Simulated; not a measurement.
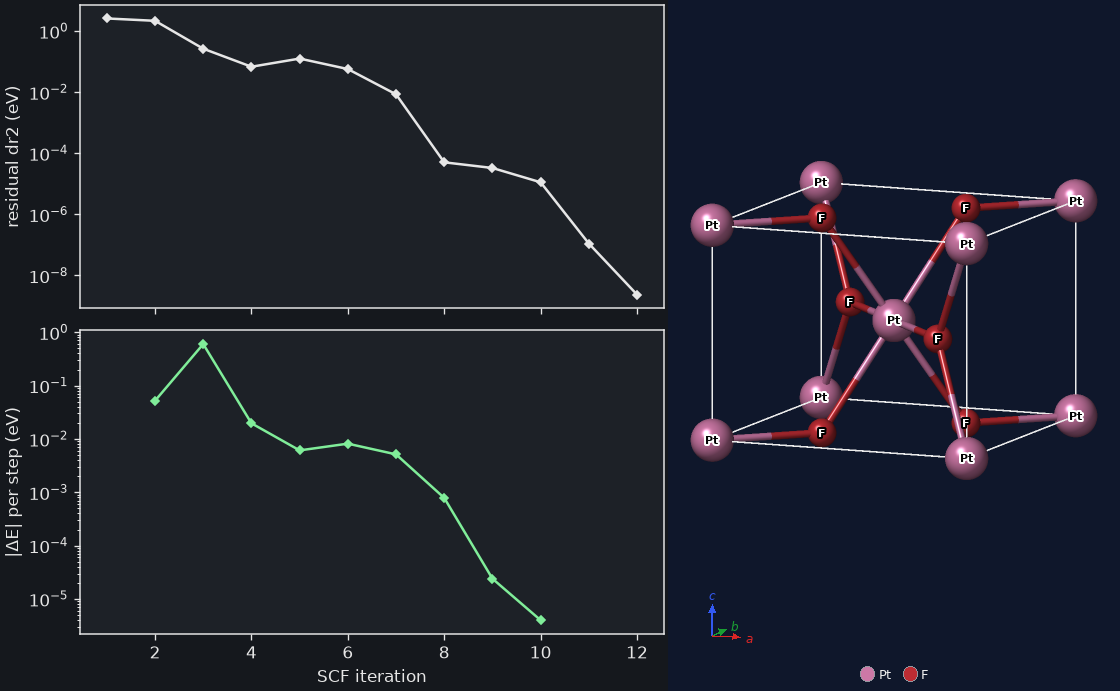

Beside the plot: the structure in its conventional cell.

The plot shows the SCF iterations of a calculation: density residual dr2, step-to-step change of the Harris–Foulkes energy. Energy differences below 3 × 10⁻⁶ eV aren't drawn. The starting density is a sum of atomic densities corrected by a trained network.

PtF₂ (6 atoms in the cell), run with an electronic-structure code.

```
crystal:
  lattice:
    - [4.8200723403, 0.0, 0.0]
    - [0.0, 4.8200723403, 0.0]
    - [0.0, 0.0, 3.7964334398]
  atoms:
    - { symbol: Pt, position: [0.0, 0.0, 0.0] }
    - { symbol: Pt, position: [0.5, 0.5, 0.5] }
    - { symbol: F, position: [0.3019982864, 0.3019982864, 0.0] }
    - { symbol: F, position: [0.1980017136, 0.8019982864, 0.5] }
    - { symbol: F, position: [0.6980017136, 0.6980017136, 0.0] }
    - { symbol: F, position: [0.8019982864, 0.1980017136, 0.5] }
basis:
  ecutwfc: 420
kpoints:
  mp_grid: { grid: [1, 1, 1] }
hamiltonian:
  xc: pbe
scf:
  occupations: { method: gaussian, width: 0.1 }
  max_iter: 75
output:
  forces: true
  eigenvalues: true
  stress: true
```

Launched with:
```bash
dft run input.yaml --threads 1 --pin off --max-ram 2560MiB --backend cpu --events-out ev --progress --plain --runs-dir out
```

Question: Was self-consistency reached?

Answer: The run converged; it took 12 iterations. The residual falls almost steadily, with no more than small rises or pauses. From the first spectrum the program read the system as an insulator and chose the LDOS preconditioner.

Question: Is anything amiss with this input?

Answer: The input holds a fault (one k-point for a small cell). The SCF closed all the same, which doesn't make the results meaningful for the real system.

Timing: the run behind this (6 atoms in its input) took 0.89 s of wall time on one thread of Arm Neoverse V1, with a peak memory of 0.27 GiB. The host was shared, so the time is rough. The program was a development build.
